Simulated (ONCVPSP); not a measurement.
## Pseudopotential generation for Si

Silicon (Si, Z = 14), core [Ne], reference valence 3s2 3p1.5 (an ion of charge +0.5), valence charge 4. Computed at this level: ONCV potential, PBEsol, scalar-relativistic, made with ONCVPSP 4.0.1.

## Input file
```
# ATOM AND REFERENCE CONFIGURATION
# atsym  z   nc   nv     iexc    psfile
  Si 14.00    3    2  -116133      upf
#
#   n    l    f
    1    0    2.00
    2    0    2.00
    2    1    6.00
    3    0    2.00
    3    1    1.50
#
# PSEUDOPOTENTIAL AND OPTIMIZATION
# lmax
    1
#
#   l,   rc,      ep,       ncon, nbas, qcut
    0    1.40    0.00    3    6    5.40
    1    1.40    0.00    5    9    5.50
#
# LOCAL POTENTIAL
# lloc, lpopt,  rc(5),   dvloc0
    0    5    1.40    0.00
#
# VANDERBILT-KLEINMAN-BYLANDER PROJECTORs
# l, nproj, debl
    0    0    0.30
    1    2    3.70
#
# MODEL CORE CHARGE
# icmod, fcfact, rcfact
    3    5.50    1.35
#
# LOG DERIVATIVE ANALYSIS
# epsh1, epsh2, depsh
   -2.00    5.00    0.02
#
# OUTPUT GRID
# rlmax, drl
    6.00    0.01
#
# TEST CONFIGURATIONS
# ncnf
    4
# nvcnf
#   n    l    f
    2
    3    0    2.00
    3    1    2.00
#
    2
    3    0    2.00
    3    1    1.00
#
    2
    3    0    2.00
    3    1    0.00
#
    2
    3    0    1.00
    3    1    0.00
#
```

Command:
```bash
oncvpsp.x < Si.dat > Si.out
```

## Output (extracts)
```
ONCVPSP  (Optimized Norm-Conservinng Vanderbilt PSeudopotential)
scalar-relativistic version 4.0.1

#   n    l    f        energy (Ha)
    1    0    2.00    -6.5664619E+01
    2    0    2.00    -5.2755226E+00
    2    1    6.00    -3.6696746E+00
    3    0    2.00    -5.3952563E-01
    3    1    1.50    -2.8109935E-01

Reference configufation results
  iterations    25
  all-electron total energy (Ha)   -2.89191702D+02

Begin loop to  construct optimized pseudo wave functions
and semi-local pseudopoentials for all angular momenta

Calculating optimized projector #   1

 for l=   0

    Fraction of norm inside rc  0.177106
    Optimizing pswf for qcut=   5.41 a_B^-1,  ecut=  14.65 Ha
    Residual kinetic energy error=  1.47D-04 Ha

    Energy error per electron        Cutoff
         Ha          eV             Ha
         0.01000     0.27211        5.17
         0.00100     0.02721        7.77
         0.00010     0.00272       26.26
         0.00001     0.00027       73.27

   Wellstate for l =  1  n =  5
     eigenvalue =   3.4189
     asymptotic potential =   3.9189
     half-point radius =  2.9474

Calculating optimized projector #   1

 for l=   1

    Fraction of norm inside rc  0.100417
    Optimizing pswf for qcut=   5.50 a_B^-1,  ecut=  15.14 Ha
    Residual kinetic energy error=  6.58D-03 Ha

    Energy error per electron        Cutoff
         Ha          eV             Ha
         0.01000     0.27211       10.45
         0.00100     0.02721      102.15
         0.00010     0.00272      129.68
         0.00001     0.00027      143.49

Calculating optimized projector #   2

 for l=   1

    Fraction of norm inside rc  0.107069
    Optimizing pswf for qcut=   5.50 a_B^-1,  ecut=  15.14 Ha
    Residual kinetic energy error=  2.02D-01 Ha

    Energy error per electron        Cutoff
         Ha          eV             Ha
         0.01000     0.27211       62.12
         0.00100     0.02721      158.36
         0.00010     0.00272      177.61
         0.00001     0.00027      199.32

Construct Vanderbilt / Kleinmman-Bylander projectors

B matrix Hermiticity error, ll=   1
   1   2   -1.2881E-04

  Orthonormal projector coefficients -2.3701E+01 -7.7966E+00

Model core correction analysis
  based on d2Exc/dn_idn_j

d2excae - all-electron derivatives

   -3.980194D-02   -3.254666D-02
   -3.254748D-02   -3.190912D-02

d2excps - pseudofunction derivatives with no core correction

   -4.290686D-02   -3.422942D-02
   -3.423186D-02   -3.288850D-02

rms 2nd derivative error    2.016712E-03

rmatch, rhocmatch    1.2054    0.6402

Teter function model core charge with specified parameters

d2excps - pseudofunction derivatives with core correction

   -3.813305D-02   -3.155403D-02
   -3.155479D-02   -3.135722D-02

rms 2nd derivative error    1.124779E-03

Pseudoatom total energy   -3.658146

Diagnostic tests using Vanderbilt-Kleinman-Bylander pseudopotentials
  1 or more projectors used as specified by nproj input data

   l    rcore       rmatch      e in        delta e   norm test  slope test

   0   1.4082179   1.4509745  -0.5395256  -0.0000179   0.9999775   1.0000874

   1   1.4082179   1.4509745  -0.2810994   0.0000154   1.0001338   1.0000427
run_diag: lschvkbbe ERROR   2   2   1  60  3.41890065E+00  3.02701059E+00
   1   1.4082179   1.4509745   3.4189007  -0.3918901   1.2326150   2.0242537

 Testing for bound ghosts
   n   l    E NL Schr. Eq   E Basis Diag.   E Cutoff

       1                       -0.900281    197.67  WARNING - GHOST(-)
   2   1       -0.281084       -0.210733    197.67

 Testing for highly-localized positive-energy ghosts
       l    <radius>/rc     E Basis Diag.   E Cutoff

Test configuration 0

   n   l     f        eae           eps        diff
   1   0  2.0000  -65.66461942
   2   0  2.0000   -5.27552261
   2   1  6.0000   -3.66967459
   3   0  2.0000   -0.53952563   -0.53954348   -1.79D-05
   3   1  1.5000   -0.28109935   -0.28108400    1.54D-05

    Total energies and differences
      AE_ref= -2.89191702D+02  AE_tst= -2.89191702D+02  dif=  0.00D+00
      PS_ref= -3.65814589D+00  PS_tst= -3.65814589D+00  dif=  2.66D-15
      PSP excitation error= -2.66D-15

Test configuration 1

   n   l     f        eae           eps        diff
   1   0  2.0000  -65.49952994
   2   0  2.0000   -5.11285586
   2   1  6.0000   -3.50679635
   3   0  2.0000   -0.39574212   -0.39566656    7.56D-05
   3   1  2.0000   -0.14909905   -0.14906188    3.72D-05

    Total energies and differences
      AE_ref= -2.89191702D+02  AE_tst= -2.89298588D+02  dif= -1.07D-01
      PS_ref= -3.65814589D+00  PS_tst= -3.76502511D+00  dif= -1.07D-01
      PSP excitation error= -7.17D-06

Test configuration 2

   n   l     f        eae           eps        diff
   1   0  2.0000  -65.85509005
   2   0  2.0000   -5.46168358
   2   1  6.0000   -3.85617563
   3   0  2.0000   -0.69776342   -0.69786963   -1.06D-04
   3   1  1.0000   -0.42727566   -0.42722845    4.72D-05

    Total energies and differences
      AE_ref= -2.89191702D+02  AE_tst= -2.89015148D+02  dif=  1.77D-01
      PS_ref= -3.65814589D+00  PS_tst= -3.48159521D+00  dif=  1.77D-01
      PSP excitation error=  3.35D-06

Test configuration 3

   n   l     f        eae           eps        diff
   1   0  2.0000  -66.30401442
   2   0  2.0000   -5.89530211
   2   1  6.0000   -4.29091652
   3   0  2.0000   -1.04697095   -1.04700672   -3.58D-05

    Total energies and differences
      AE_ref= -2.89191702D+02  AE_tst= -2.88428498D+02  dif=  7.63D-01
      PS_ref= -3.65814589D+00  PS_tst= -2.89518563D+00  dif=  7.63D-01
      PSP excitation error=  2.44D-04

Test configuration 4

   n   l     f        eae           eps        diff
   1   0  2.0000  -66.88270714
   2   0  2.0000   -6.44913824
   2   1  6.0000   -4.84567748
   3   0  1.0000   -1.44638062   -1.44823478   -1.85D-03

    Total energies and differences
      AE_ref= -2.89191702D+02  AE_tst= -2.87182718D+02  dif=  2.01D+00
      PS_ref= -3.65814589D+00  PS_tst= -1.64858282D+00  dif=  2.01D+00
      PSP excitation error= -5.79D-04
```

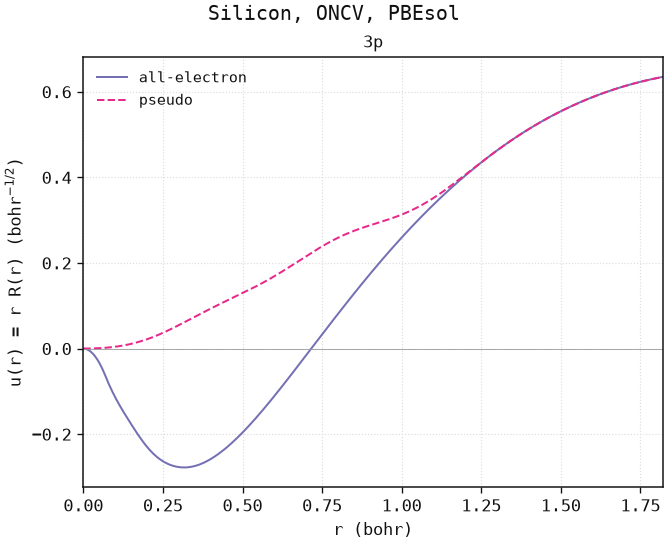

**Figure 1.** All-electron valence functions (solid) with their pseudo partners (dashed). Reference configuration 3s2 3p1.5.

- Matching radii: 3p at 1.40 bohr. The curves merge smoothly, so the plot gives these only roughly.
- Nodes of the pseudo-waves: 3p has no node.
- Cutoffs needed: 102 Ha (loose) and 130 Ha (tight), as the cutoffs at which the residual kinetic energy of the hardest occupied pseudo-wave falls to 1 and 0.1 mHa per electron. The potential isn't sound: its ghost test gives GHOST(-) flagged for p at -24.5 eV; no localised positive-energy state flagged.

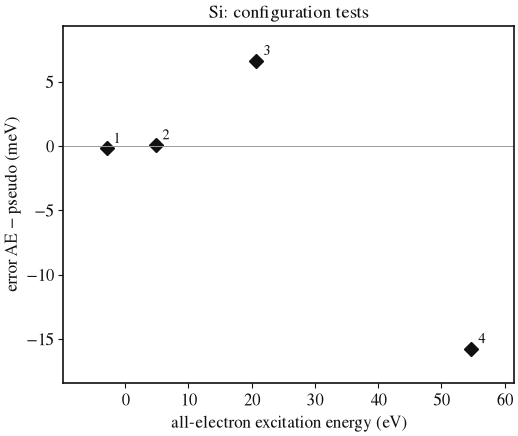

**Figure 2.** Errors, all-electron minus pseudo, of the energies of valence configurations relative to the unpolarised reference 3s2 3p1.5. Points: 1 = 3s2 3p2; 2 = 3s2 3p1; 3 = 3s2 3p0; 4 = 3s1 3p0.

- Worst configuration: 3s1 3p0 (charge +3): the error is -16 meV on an all-electron energy of +54.67 eV relative to the reference, or 0.029 %.
- Configurations within 10 meV and within 50 meV: 3 and 4 of 4.
- Errors in meV: 3s2 3p2: -0.2; 3s2 3p1: +0.1; 3s2 3p0: +6.6; 3s1 3p0: -16.

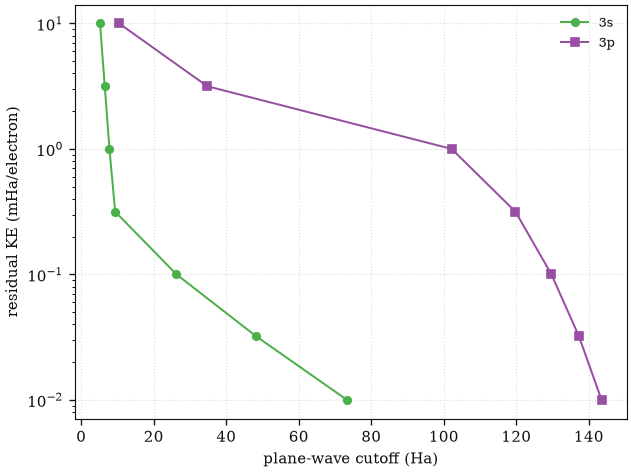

**Figure 3.** Residual kinetic energy of the pseudo-waves (the first of each channel, and further valence shells) beyond the plane-wave cutoff, as the generator prints it.

- Cutoffs for 1 mHa per electron: 3p: 102 Ha; 3s: 7.8 Ha.
- Cutoffs for the occupied states: 102 Ha for 1 mHa and 130 Ha for 0.1 mHa per electron. The first is set by 3p.
- Hardest wave at 1 mHa per electron: 3p, with rc = 1.40 bohr and qcut = 5.5 1/bohr. The optimisation minimises, but can't always remove, the kinetic energy above qcut²/2 = 15.1 Ha, and a larger rc would as a rule soften the wave at some cost in transferability.

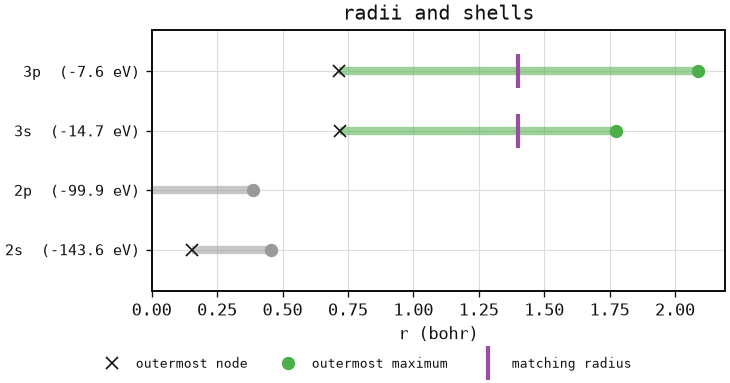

**Figure 4.** Outer shells of the all-electron reference atom: each bar runs from the outermost node (or the nucleus) to the outermost maximum of u(r); the tick is the radius chosen for the pseudo-wave. Shells without a tick have no pseudo-wave of their own. Levels, nodes and maxima are from ld1.x, scalar-relativistic.

- Radii against the shells: 3s: 1.40 bohr, between node and maximum; 3p: 1.40 bohr, between node and maximum.

## Results in brief

- outcome: generated, with a ghost state
- cutoffs needed: 102 Ha and 130 Ha (the cutoffs at which the residual kinetic energy of the hardest occupied pseudo-wave falls to 1 and 0.1 mHa per electron)
- ghost test: GHOST(-) flagged for p at -24.5 eV; no localised positive-energy state flagged
- largest excitation error: -16 meV (all-electron minus pseudo) for 3s1 3p0, out of 4 test configurations
- rms error of d²Exc/dni dnj: 2.02 mHa without and 1.12 mHa with the model core
- range over which the phases arctan(r R′/R) at the test radius agree within 0.05 rad (a looser test near the poles than one of phase shifts): s: up to about 2.7 Ha; p: from about -0.7 Ha upwards; d: not judged, local potential alone; f: not judged, local potential alone
- hardware: 1 CPU thread, shared host
- wall time: 2.4 s

## Notes

The potential has a bound ghost state, so it can't be used as it stands.
